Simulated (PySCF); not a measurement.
**Run report: C3H2F2O2Si, NMR shielding calculation**

- system: C3H2F2O2Si, SMILES O=CC1=C[Si](F)(F)O1
- method: GIAO PBE0/def2-TZVP NMR shielding, non-relativistic, gas phase (PySCF 2.14.0)

The geometry comes from this level: PBE0-D3(BJ)/def2-SVP. Figures and captions count atoms from 1; the log counts them from 0 in places.

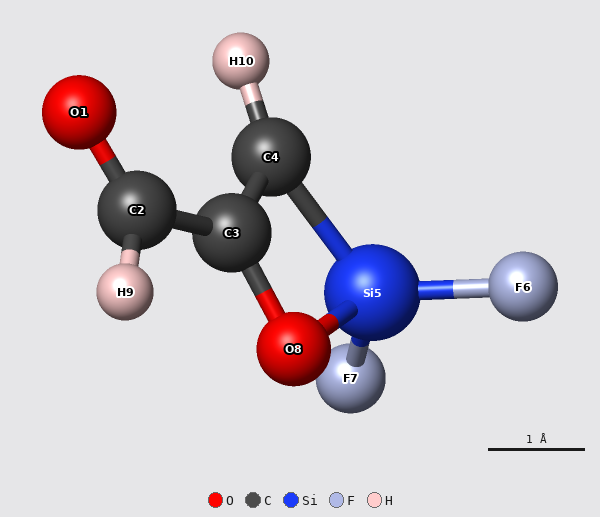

The structure as given in the input (ball-and-stick view, seen at a tilt; atoms are numbered from 1 in the order of the input).

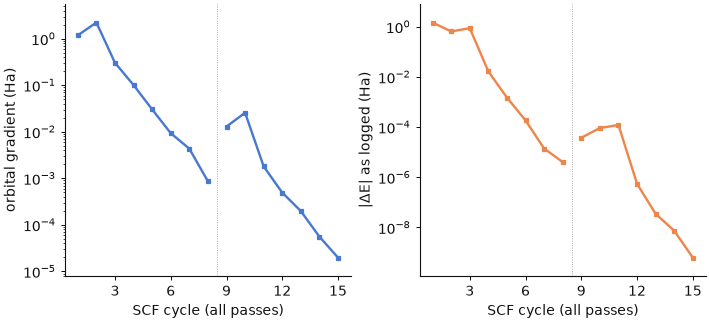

Convergence of the self-consistent field: orbital gradient and size of the energy change against the SCF cycle. The dotted line marks the change from a coarse to the final integration grid. The first 8 cycles use a coarse grid, the final grid takes over at cycle 9, and the field converges after 15 cycles in all.

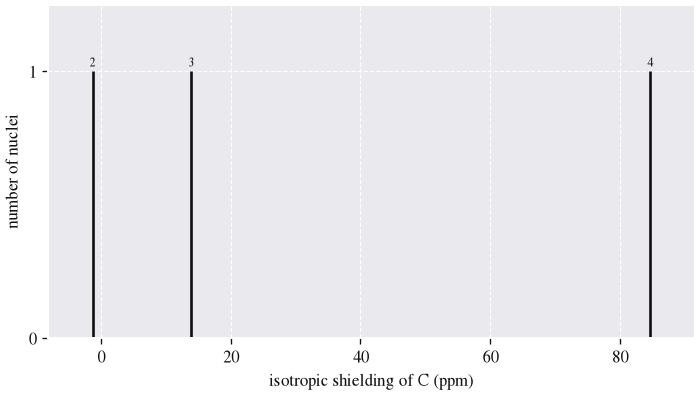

Isotropic shieldings of the carbon nuclei in this fixed geometry, labelled by atom number; shielding grows to the right, so chemical shift grows to the left. The least shielded is C2 (−1.3 ppm), the most shielded C4 (84.7 ppm).

The input and output of the run follow.

**Input**
```
{"job": {"kind": "nmr", "xc": "PBE0", "basis": "def2-TZVP", "pop": true}, "charge": 0, "multiplicity": 1}
O      2.145640     1.766753    -0.281354
C      1.721135     0.708951    -0.656941
C      0.428457     0.149881    -0.167541
C     -0.472988     0.644013     0.713393
Si    -1.360642    -0.895318     0.316027
F     -2.718183    -0.880152    -0.526271
F     -1.522491    -2.075597     1.380753
O      0.027091    -1.076817    -0.669431
H      2.250280     0.061829    -1.396378
H     -0.442364     1.577866     1.266819
```

The first line tells a small driver script what to run in PySCF; the rest is the geometry in Å.

Launched with:
```bash
OMP_NUM_THREADS=1 python <driver script> task.json out
```

**Output**
```
coarse grid: 10472 points
cycle   1  E = -754.6220780197  dE =  1.471e+00  |g| = 1.185e+00  |ddm| = 3.037e+00
cycle   2  E = -753.9754304145  dE =  6.466e-01  |g| = 2.230e+00  |ddm| = 3.094e+00
cycle   3  E = -754.8507714571  dE = -8.753e-01  |g| = 3.034e-01  |ddm| = 2.581e+00
cycle   4  E = -754.8673896350  dE = -1.662e-02  |g| = 1.010e-01  |ddm| = 2.876e-01
cycle   5  E = -754.8688890960  dE = -1.499e-03  |g| = 3.021e-02  |ddm| = 1.093e-01
cycle   6  E = -754.8690743750  dE = -1.853e-04  |g| = 9.345e-03  |ddm| = 2.862e-02
cycle   7  E = -754.8690884191  dE = -1.404e-05  |g| = 4.340e-03  |ddm| = 8.223e-03
cycle   8  E = -754.8690924785  dE = -4.059e-06  |g| = 8.640e-04  |ddm| = 4.186e-03
final grid: 101920 points
cycle   9  E = -754.8701994002  dE = -3.755e-05  |g| = 1.295e-02  |ddm| = 4.183e-02
cycle  10  E = -754.8701073834  dE =  9.202e-05  |g| = 2.570e-02  |ddm| = 2.478e-02
cycle  11  E = -754.8702288082  dE = -1.214e-04  |g| = 1.801e-03  |ddm| = 1.864e-02
cycle  12  E = -754.8702293610  dE = -5.528e-07  |g| = 4.931e-04  |ddm| = 1.950e-03
cycle  13  E = -754.8702293960  dE = -3.506e-08  |g| = 1.979e-04  |ddm| = 4.113e-04
cycle  14  E = -754.8702294035  dE = -7.459e-09  |g| = 5.577e-05  |ddm| = 1.521e-04
cycle  15  E = -754.8702294041  dE = -6.294e-10  |g| = 1.978e-05  |ddm| = 4.422e-05
converged SCF energy = -754.8702294041

GIAO shielding tensors (ppm)
atom      isotropic    diamagn.    paramagn.     s11        s22        s33       span
  0 O     -393.797     395.985    -789.782  -1096.500   -469.472    384.582   1481.083
  1 C       -1.285     247.192    -248.478    -91.719     -3.713     91.576    183.295
  2 C       13.938     250.459    -236.521   -106.121     41.811    106.124    212.245
  3 C       84.652     262.727    -178.075     -2.302    100.597    155.662    157.964
  4 Si     398.639     876.594    -477.955    363.485    410.452    421.979     58.494
  5 F      320.416     463.808    -143.391    263.987    285.940    411.322    147.335
  6 F      319.348     463.756    -144.407    264.207    283.715    410.122    145.915
  7 O      161.854     391.050    -229.196     96.325    163.077    226.159    129.834
  8 H       21.694      27.781      -6.087     20.444     21.116     23.521      3.076
  9 H       25.575      31.133      -5.558     24.322     25.118     27.286      2.965
```

**Key numbers**

| quantity | value |
| --- | --- |
| outcome | converged |
| total energy | −754.870229 hartree |
| HOMO | −8.01 eV |
| LUMO | −2.95 eV |
| dipole moment | 0.20 D |
| isotropic shielding, O | −393.8 to 161.9 ppm |
| isotropic shielding, C | −1.3 to 84.7 ppm |
| isotropic shielding, Si | 398.6 ppm |
| isotropic shielding, F | 319.3 to 320.4 ppm |
| isotropic shielding, H | 21.7 to 25.6 ppm |
| hardware | 1 CPU thread, shared host |
| wall time | 63 s |
| peak memory | 1.1 GiB |

Hardware used: one thread of Intel Xeon Platinum 8175M. The machine was shared with other jobs.
